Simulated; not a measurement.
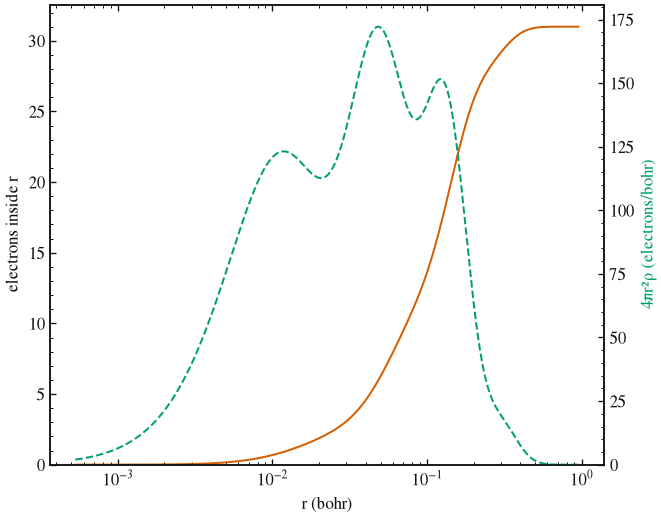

System: the Am⁶⁴⁺ ion, configuration [Ar] 3d10 4s2 4p1 (high spin). Method: non-relativistic Kohn-Sham, TPSS, spin-polarised, spherical densities, point nucleus; computed with the in-house radial solver.

The plot shows the number of electrons inside radius r (solid) and the radial density 4πr²ρ (dashed).

Q: Describe it and give its main numbers.

Answer: The count levels off at 31 electrons. Half of them lie within 0.113 bohr, 90 % within 0.247 bohr and 99 % within 0.428 bohr. The radial density has minima at 0.0207 and 0.0852 bohr, where the count stands at 1.9 and 11.6; these part the shells that the density resolves.

Timing: the run behind this took 0.12 s (wall time) on one thread (processor not recorded).
